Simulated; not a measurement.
# Simulated STM of Ta2CF2 MXene, 2 layers, AB, part 2 of 3

Aim: Tersoff-Hamann images and vacuum spectra of Ta2CF2 MXene, 2 layers, AB.

Plane-wave DFT, PBE-D3(BJ), built-in PAW (the session's first sound run).

So far. Step 2 (Relaxing the slab): The lattice constant a goes from 3.226 to 3.174 Å.

### 3. Images and spectra

This step: plane-wave DFT, PBE-D3(BJ), built-in PAW; Tersoff-Hamann images.

In the Tersoff-Hamann model the current follows the density of the states between the Fermi level and the bias, at the tip's place. That density is a faint tail, so the mesh is dense, empty bands are added and converged tightly, and narrow windows give the spectrum.

The cell differs from the one that the last finished run ended in (c 54.372 → 29.825 Å).

input.yaml reads:

```yaml
crystal:
  lattice:
    - [3.1744352963, 0.0, 0.0]
    - [-1.5872176481, 2.7491416093, 0.0]
    - [0.0, 0.0, 29.825160456]
  atoms:
    - { symbol: F, position: [0.3333333333, 0.6666666667, 0.2849942756] }
    - { symbol: Ta, position: [0.6666666667, 0.3333333333, 0.3323577546] }
    - { symbol: C, position: [0.0, 0.0, 0.3692592679] }
    - { symbol: Ta, position: [0.3333333333, 0.6666666667, 0.406151665] }
    - { symbol: F, position: [0.6666666667, 0.3333333333, 0.4532465555] }
    - { symbol: F, position: [0.6666666667, 0.3333333333, 0.5467534445] }
    - { symbol: Ta, position: [0.0, 0.0, 0.593848335] }
    - { symbol: C, position: [0.3333333333, 0.6666666667, 0.6307407321] }
    - { symbol: Ta, position: [0.6666666667, 0.3333333333, 0.6676422454] }
    - { symbol: F, position: [0.0, 0.0, 0.7150057244] }
kpoints:
  mp_grid: { grid: [24, 24, 1] }
hamiltonian:
  xc: pbe
  dispersion: d3bj
scf:
  occupations: { method: fermi_dirac, width: 0.05 }
  convergence: { dr2_threshold: 1.0e-09 }
  n_extra_bands: 18
efield:
  axis: 3
  dipole_correction: true
  ramp_position: 0.97
  ramp_width: 0.06
output:
  band_densities:
    - { e_range: [-1.0, 0] }
    - { e_range: [-1.5, 0] }
    - { e_range: [-2.5, 0] }
    - { e_range: [0, 1.0] }
    - { e_range: [0, 1.5] }
    - { e_range: [0, 2.5] }
    - { e_range: [-3.0, -2.8] }
    - { e_range: [-2.8, -2.6] }
    - { e_range: [-2.6, -2.4] }
    - { e_range: [-2.4, -2.2] }
    - { e_range: [-2.2, -2.0] }
    - { e_range: [-2.0, -1.8] }
    - { e_range: [-1.8, -1.6] }
    - { e_range: [-1.6, -1.4] }
    - { e_range: [-1.4, -1.2] }
    - { e_range: [-1.2, -1.0] }
    - { e_range: [-1.0, -0.8] }
    - { e_range: [-0.8, -0.6] }
    - { e_range: [-0.6, -0.4] }
    - { e_range: [-0.4, -0.2] }
    - { e_range: [-0.2, 0.0] }
    - { e_range: [0.0, 0.2] }
    - { e_range: [0.2, 0.4] }
    - { e_range: [0.4, 0.6] }
    - { e_range: [0.6, 0.8] }
    - { e_range: [0.8, 1.0] }
    - { e_range: [1.0, 1.2] }
    - { e_range: [1.2, 1.4] }
    - { e_range: [1.4, 1.6] }
    - { e_range: [1.6, 1.8] }
    - { e_range: [1.8, 2.0] }
    - { e_range: [2.0, 2.2] }
    - { e_range: [2.2, 2.4] }
    - { e_range: [2.4, 2.6] }
    - { e_range: [2.6, 2.8] }
    - { e_range: [2.8, 3.0] }
  band_residual_tolerance: 0.0001
  dos: { projected: true, e_range: [-5, 4] }
  write_potential: true
  write_density: true
  volumetric_format: npy
basis:
  ecutwfc: "600 eV"
```

Started as:

```sh
$ dft run input.yaml --threads 2 --pin off --max-ram 3072MiB --backend cpu --events-out ev --progress --plain --runs-dir out
```

Numbers of over 12 decimals in the logs are rounded to 6 here.

The program printed:

```text
[...]
Crystal: 10 atoms, lattice volume = 260.283 Å³
Basis set: ecut = 600 eV, 8687 PW (Γ)
Bands: 62, of which v1, the nominal top of the filled ones, is band 44 counted from 1 (43 counted from 0)
Symmetry: 6 space group operations
k-points: 61 of 576 (time reversal used)
[...]
SCF iter   1: F=—  HF=-43471.264391 eV  |F-HF|=—  |Δ(HF+E_count)|=         —  Δρ=6.07e-3  dr2=3.36e-1  ethr=1.77e-3  p=0.000 e·Å  D=4.54e-14 V/Å  ΔV_dip=-0.00 eV  dr2_dipole=1.52e-7  V_vac-E_F(+/−)=4.74/4.74 eV  ⟨swp⟩=7.8  Hψ=18214  notcnv=0  defer=199
efield: sawtooth ramp at fractional position 0.9700 (set: `efield.ramp_position`, or a place that a band, a saddle search or an elastic batch's reference lends), width 0.0600; the density the first Hamiltonian is built on has a dipole p = 0.000 e·Å; the dipole correction subtracts the counter field D = 4.54e-14 V/Å, which shifts the + side's vacuum level by -0.00 eV against the − side's; the planar-averaged density in the ramp window peaks in size at 4.4e-5 e/Å³
[...]
SCF iter   2: F=—  HF=-43471.224703 eV  |F-HF|=—  |Δ(HF+E_count)|=   3.97e-2  Δρ=4.34e-3  dr2=2.32e-1  ethr=3.81e-4  p=0.000 e·Å  D=1.19e-5 V/Å  ΔV_dip=-0.00 eV  dr2_dipole=2.67e-7  V_vac-E_F(+/−)=3.61/3.61 eV  ⟨swp⟩=3.6  Hψ=7086  notcnv=0  defer=495
[...]
SCF iter   9: F=-43471.196012 eV  HF=-43471.196012 eV  |F-HF|=5.09e-11  |Δ(HF+E_count)|=   5.85e-9  Δρ=3.33e-7  dr2=3.04e-10  ethr=1.14e-12  p=0.000 e·Å  D=4.52e-9 V/Å  ΔV_dip=-0.00 eV  dr2_dipole=1.24e-14  V_vac-E_F(+/−)=3.83/3.83 eV  ⟨swp⟩=18.5  Hψ=18921  notcnv=0
SCF 1 converged in 9 iterations: F = -43471.196012 eV  dr2 = 3.04e-10
[...]
NSCF: frozen V_eff on 19 k-points
efield: sawtooth ramp at fractional position 0.9700 (kept from the solve that this one continues, or follows in the run), width 0.0600; the density the first Hamiltonian is built on has a dipole p = 0.000 e·Å; the dipole correction subtracts the counter field D = 4.52e-9 V/Å, which shifts the + side's vacuum level by -0.00 eV against the − side's; the planar-averaged density in the ramp window peaks in size at 1.3e-7 e/Å³
[...]
SCF converged after 9 iterations
Free energy (F): -43471.196012 eV
[...]
Internal energy: -43471.178560 eV  (E = F + TS)
E sigma→0 (E₀):  -43471.187286 eV
Entropy (-TS):   -0.017453 eV (-1.745 meV/atom)
Fermi energy:    5.212999 eV
Dipole field:    D = -0.000000 V/Å  (p = -0.000000 e·Å, saw-weighted, corrected)
Work function:   Φ+ = 3.8297 eV   Φ− = 3.8297 eV
Levels:          The Fermi level and band energies are counted from a zero that moves with the ramp; work functions are not
[...]
--- Band table (eV; the first three rows and the last of 61) ---
  k-point 0: bands = [... 40 lower, 3.4896, 3.4896, 3.4897, 3.4897, 4.5080, 4.5227, 5.6805, 5.9177, ... 14 higher]
  k-point 1: bands = [... 40 lower, 3.4208, 3.4217, 3.5308, 3.5312, 4.5183, 4.5314, 5.7657, 6.0117, ... 14 higher]
  k-point 2: bands = [... 40 lower, 3.2384, 3.2401, 3.6527, 3.6535, 4.5483, 4.5591, 5.9346, 6.1887, ... 14 higher]
  k-point 60: bands = [... 40 lower, 4.0310, 4.0310, 4.5633, 4.5813, 4.5813, 4.6289, 7.1275, 7.1275, ... 14 higher]
--- Band densities, each state counted as filled ---
  window                                       electrons  max residual (eV)  cut levels
  e_range: [-1, 0]                              2.243056             4.2e-6           0
  e_range: [-1.5, 0]                            3.444444             4.2e-6           0
  e_range: [-2.5, 0]                            5.354167             4.2e-6           0
  e_range: [0, 1]                               3.090278             5.0e-5           0
  e_range: [0, 1.5]                             7.472222             5.0e-5           0
  e_range: [0, 2.5]                            16.250000             5.0e-5           0
  e_range: [-3, -2.8]                           0.500000             2.7e-6           0
  e_range: [-2.8, -2.6]                         0.333333             2.7e-6           0
  e_range: [-2.6, -2.4]                         0.541667             2.7e-6           0
  e_range: [-2.4, -2.2]                         0.458333             2.6e-6           0
  e_range: [-2.2, -2]                           0.083333             2.6e-6           0
  e_range: [-2, -1.8]                           0.333333             2.6e-6           0
  e_range: [-1.8, -1.6]                         0.347222             3.1e-6           0
  e_range: [-1.6, -1.4]                         0.666667             3.0e-6           0
  e_range: [-1.4, -1.2]                         0.416667             2.8e-6           0
  e_range: [-1.2, -1]                           0.472222             3.1e-6           0
  e_range: [-1, -0.8]                           0.416667             2.6e-6           0
  e_range: [-0.8, -0.6]                         0.486111             3.3e-6           0
  e_range: [-0.6, -0.4]                         0.465278             3.4e-6           0
  e_range: [-0.4, -0.2]                         0.500000             3.7e-6           0
  e_range: [-0.2, 0]                            0.375000             4.2e-6           0
  e_range: [0, 0.2]                             0.500000             3.2e-5           0
  e_range: [0.2, 0.4]                           0.166667             5.0e-5           0
  e_range: [0.4, 0.6]                           0.586806             5.0e-5           0
  e_range: [0.6, 0.8]                           0.940972             3.5e-5           0
  e_range: [0.8, 1]                             0.895833             3.5e-5           0
  e_range: [1, 1.2]                             1.229167             3.1e-5           0
  e_range: [1.2, 1.4]                           2.142361             3.4e-5           0
  e_range: [1.4, 1.6]                           2.375000             3.2e-5           0
  e_range: [1.6, 1.8]                           2.065972             2.6e-5           0
  e_range: [1.8, 2]                             2.152778             2.7e-5           0
  e_range: [2, 2.2]                             1.569444             3.5e-5           0
  e_range: [2.2, 2.4]                           1.187500             2.2e-5           0
  e_range: [2.4, 2.6]                           1.395833             2.4e-5           0
  e_range: [2.6, 2.8]                           1.375000             3.4e-5           0
  e_range: [2.8, 3]                             1.000000             3.3e-5           0
```

Wall time 5 min (2 threads of Arm Neoverse N1, shared host); peak memory 1.9 GiB.

In the SCF lines HF is the Harris–Foulkes energy and dr2 the Hartree energy of the density residual, in eV; the loop may stop once dr2 is under the threshold and the program's other checks hold. Hψ counts applications of the Hamiltonian.

This step gave:

```yaml
energy_at_zero_smearing: -43471.1873 eV
work_function_upper_face: 3.830 eV
dipole_along_the_normal: -1.83e-7 e·Å
decay_constant_at_minus_1_v: 1.189 Å⁻¹
decay_constant_at_minus_1p5_v: 1.206 Å⁻¹
decay_constant_at_minus_2p5_v: 1.230 Å⁻¹
decay_constant_at_plus_1_v: 0.9383 Å⁻¹
decay_constant_at_plus_1p5_v: 0.8904 Å⁻¹
decay_constant_at_plus_2p5_v: 0.8213 Å⁻¹
```

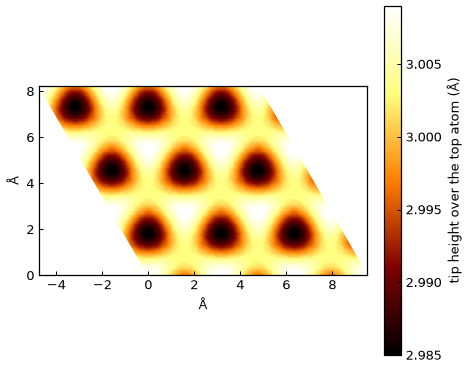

Tip height over the top atom over a1 and a2. Constant current at the density 4.680e-04 e/Å^3, sample bias +2.5 V. The cell is repeated, with its origin at the lower left corner.

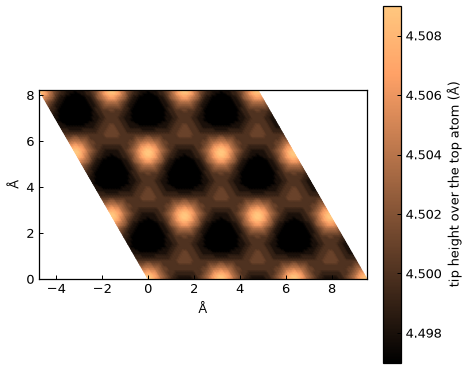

Tip height over the top atom over a1 and a2. Constant current at the density 3.944e-05 e/Å^3, sample bias +2.5 V. The cell is repeated, with its origin at the lower left corner.

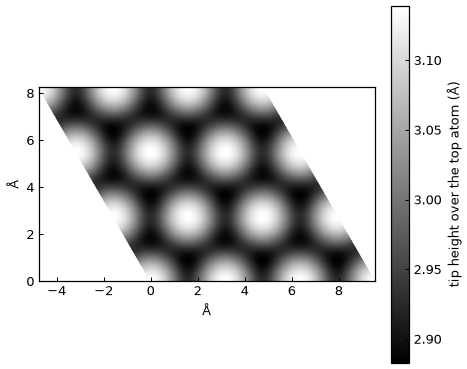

Tip height over the top atom over a1 and a2. Constant current at the density 2.921e-06 e/Å^3, sample bias -1 V. The cell is repeated, with its origin at the lower left corner.

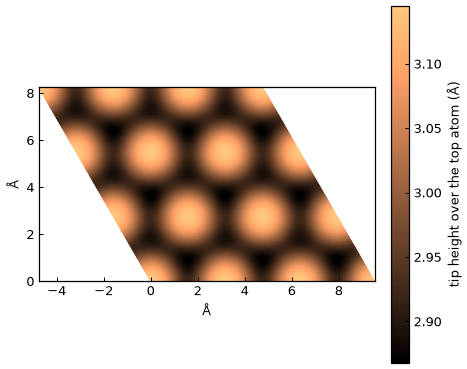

Tip height over the top atom over a1 and a2. Constant current at the density 3.845e-06 e/Å^3, sample bias -2.5 V. The cell is repeated, with its origin at the lower left corner.

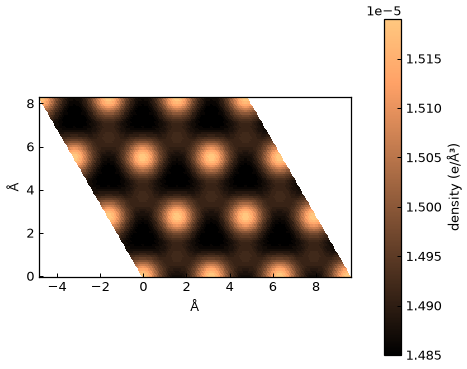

Density over a1 and a2. Constant height 4.5 Å over the top atom, sample bias +1.5 V. The cell is repeated, with its origin at the lower left corner.

The local density of states 4 A over the top atom by energy, zero at the Fermi level; values in e/(Å³ eV):

```
energy (eV)  mean over the cell  over F (atom 10)  over Ta (atom 9)  over C (atom 8)
         -2              3.2e-9            4.2e-9            2.1e-9           2.8e-9
         -1              8.8e-8            1.1e-7            7.7e-8           7.4e-8
          0              4.3e-7            5.1e-7            3.9e-7           3.8e-7
          1              2.6e-5            2.7e-5            2.6e-5           2.6e-5
          2              3.5e-5            3.5e-5            3.5e-5           3.4e-5
```

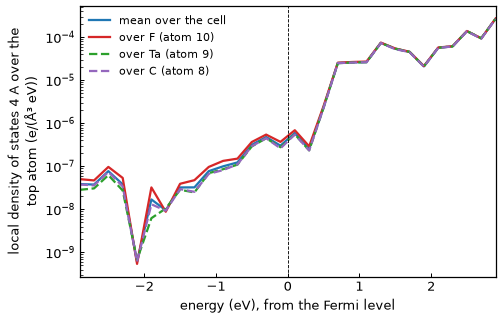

Local density of states 4 A over the top atom against energy.

States from 0 to 1.5 eV. Planar mean of the window's density against height over the top atom:

```
height over the top atom (Å)  planar mean of the window's density (e/Å³)
                        1.50                                     0.00253
                        1.75                                     0.00174
                        2.00                                     0.00118
                        2.25                                      7.8e-4
                        2.50                                      5.1e-4
                        2.75                                      3.3e-4
                        3.00                                      2.2e-4
                        3.25                                      1.4e-4
                        3.50                                      8.9e-5
                        3.75                                      5.7e-5
                        4.00                                      3.6e-5
                        4.25                                      2.3e-5
                        4.50                                      1.5e-5
                        4.75                                      9.6e-6
                        5.00                                      6.2e-6
                        5.25                                      4.0e-6
                        5.50                                      2.6e-6
                        5.75                                      1.7e-6
                        6.00                                      1.1e-6
                        6.25                                      6.9e-7
                        6.50                                      4.5e-7
                        6.75                                      2.9e-7
```

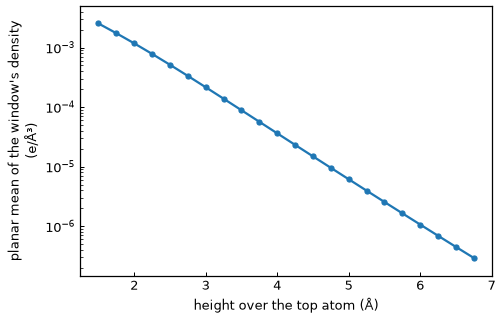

Planar mean of the window's density against height over the top atom.

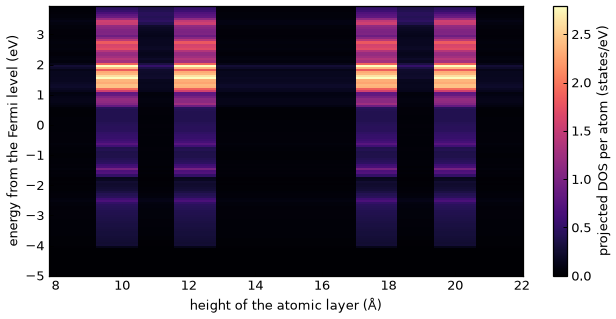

Projected DOS per atom over height of the atomic layer and energy from the Fermi level. Layers: F Ta C Ta F F Ta C Ta F from below.

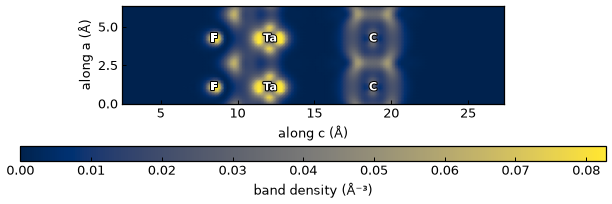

Band density in the ca plane at fractional y = 0.667, with atoms of F and Ta and C within 0.2 Å of it. The far vacuum is left out of the map.

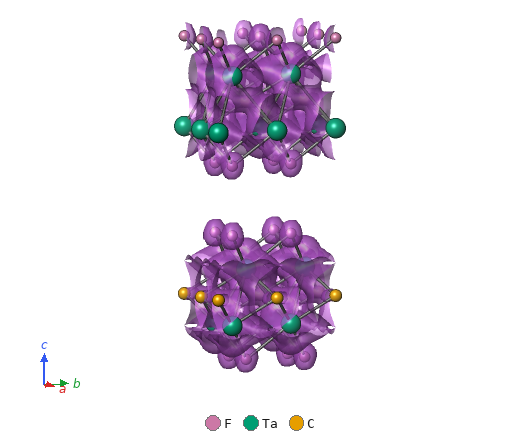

Surface of band density = 0.023 Å⁻³, which holds about 70 % of the integral of its size. 2×2×1 cells are drawn. Bonds to atoms that aren't drawn are left out.

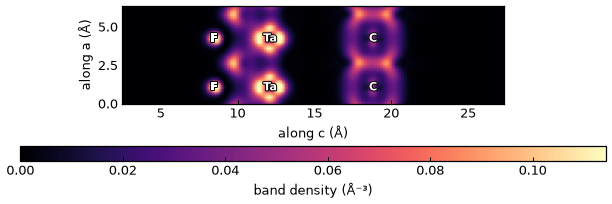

Band density in the ca plane at fractional y = 0.667, with atoms of F and Ta and C within 0.2 Å of it. The far vacuum is left out of the map.

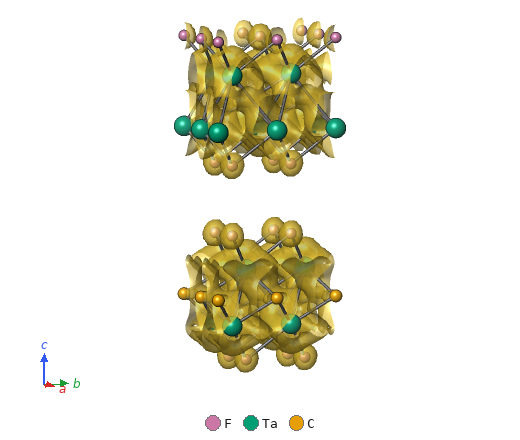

Surface of band density = 0.035 Å⁻³, which holds about 70 % of the integral of its size. 2×2×1 cells are drawn. Bonds to atoms that aren't drawn are left out.

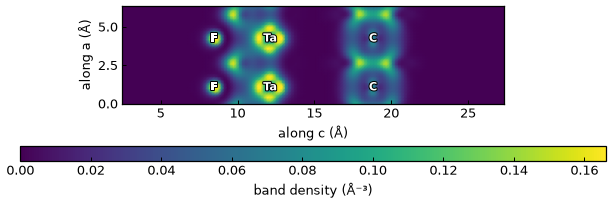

Band density in the ca plane at fractional y = 0.667, with atoms of F and Ta and C within 0.2 Å of it. The far vacuum is left out of the map.

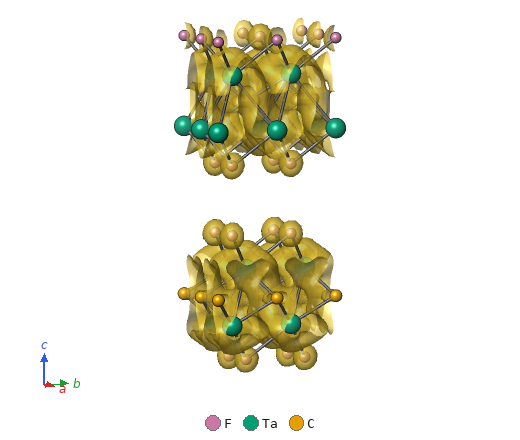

Surface of band density = 0.054 Å⁻³, which holds about 70 % of the integral of its size. 2×2×1 cells are drawn. Bonds to atoms that aren't drawn are left out.

By hand: a state at energy E under a flat barrier decays with κ = 0.512 √(barrier in eV) Å⁻¹. For the window at +1 V the mean barrier is 3.83 − (+0.50) = 3.33 eV, so κ = 0.93 Å⁻¹ for states at the zone centre; the fit gives 0.94 Å⁻¹. The two agree.

Over the biases and setpoints the corrugation runs from 0.012 to 0.28 Å.

### 4. Varying the input

A run with a changed input: it repeats the earlier run that gave the images with kpoints.mp_grid.grid from [24, 24, 1] to [5, 5, 1]; its output block differs too.

input.yaml, the sections that differ from step 3:

```yaml
kpoints:
  mp_grid: { grid: [5, 5, 1] }
output:
  band_densities: [{ e_range: [-1.5, 0] }, { e_range: [0, 1.5] }]
  write_potential: true
  write_density: true
  volumetric_format: npy
# crystal, hamiltonian, scf, efield, basis: as in step 3
```

The program printed:

```text
[...]
Crystal: 10 atoms, lattice volume = 260.283 Å³
Basis set: ecut = 600 eV, 8687 PW (Γ)
Bands: 62, of which v1, the nominal top of the filled ones, is band 44 counted from 1 (43 counted from 0)
Symmetry: 6 space group operations
k-points: 5 of 25 (time reversal used)
[...]
SCF iter   1: F=—  HF=-43471.208857 eV  |F-HF|=—  |Δ(HF+E_count)|=         —  Δρ=6.26e-3  dr2=3.23e-1  ethr=1.77e-3  p=0.000 e·Å  D=4.54e-14 V/Å  ΔV_dip=-0.00 eV  dr2_dipole=2.83e-7  V_vac-E_F(+/−)=4.76/4.76 eV  ⟨swp⟩=7.6  Hψ=1484  notcnv=0  defer=14
[...]
SCF iter  10: F=-43471.143109 eV  HF=-43471.143109 eV  |F-HF|=2.91e-11  |Δ(HF+E_count)|=  2.98e-10  Δρ=2.93e-7  dr2=2.13e-10  ethr=1.14e-12  p=0.000 e·Å  D=2.28e-10 V/Å  ΔV_dip=-0.00 eV  dr2_dipole=1.24e-14  V_vac-E_F(+/−)=3.87/3.87 eV  ⟨swp⟩=14.4  Hψ=1202  notcnv=0
SCF 1 converged in 10 iterations: F = -43471.143109 eV  dr2 = 2.13e-10
[...]
SCF converged after 10 iterations
Free energy (F): -43471.143109 eV
[...]
Internal energy: -43471.121544 eV  (E = F + TS)
E sigma→0 (E₀):  -43471.132327 eV
Entropy (-TS):   -0.021565 eV (-2.157 meV/atom)
Fermi energy:    5.176731 eV
Dipole field:    D = 0.000000 V/Å  (p = 0.000000 e·Å, saw-weighted, corrected)
Work function:   Φ+ = 3.8656 eV   Φ− = 3.8656 eV
[...]
--- Band table (eV; the first three rows and the last of 5) ---
  k-point 0: bands = [... 40 lower, 3.4883, 3.4883, 3.4884, 3.4884, 4.5093, 4.5239, 5.6865, 5.9228, ... 14 higher]
  k-point 1: bands = [... 40 lower, 2.4504, 2.4559, 4.3730, 4.3747, 4.7152, 4.7373, 5.7972, 5.9317, ... 14 higher]
  k-point 2: bands = [... 40 lower, 1.2871, 1.3035, 5.9395, 5.9775, 6.3582, 6.3598, 6.6866, 6.7758, ... 14 higher]
  k-point 4: bands = [... 40 lower, 2.6409, 2.6566, 5.0862, 5.1051, 5.8254, 5.8595, 6.9929, 6.9933, ... 14 higher]
--- Band densities, each state counted as filled ---
  window                                       electrons  max residual (eV)  cut levels
  e_range: [-1.5, 0]                            3.040000             3.8e-6           0
  e_range: [0, 1.5]                             6.320000             2.2e-4           0
```

Wall time 18 s (2 threads); peak memory 0.68 GiB; 35 s of CPU time.

```
                                    quantity  this run  earlier run  difference
              work function, upper face (eV)     3.866        3.830       0.036
              decay constant at -1.5 V (Å⁻¹)     1.159        1.206      -0.048
corrugation at -1.5 V, setpoint from 3 Å (Å)    0.2688       0.2618      0.0070
              decay constant at +1.5 V (Å⁻¹)    0.8929       0.8904      0.0026
corrugation at +1.5 V, setpoint from 3 Å (Å)   0.02290      0.03031     -0.0074
```

What moves beyond 0.01 in its unit (for the dipole 0.5 % and 5e-5 e·Å, for corrugations under 0.1 Å a tenth of their size): decay constant at -1.5 V (-0.0479 Å⁻¹), work function, upper face (+0.0359 eV) and corrugation at +1.5 V, setpoint from 3 Å (-0.00741 Å).

The change shows in the results, which are not taken further.

(Part 2 of 3 ends here.)

[Logs are printed without paths, hosts, clocks, repeated set-up lines and the standing remarks that a program may print on its own settings, such as how far it seeks lower states.]

[Hosts, paths, dates, database ids (printed as entryN), source tags and the programs' standing remarks are cut or masked in the printed files.]
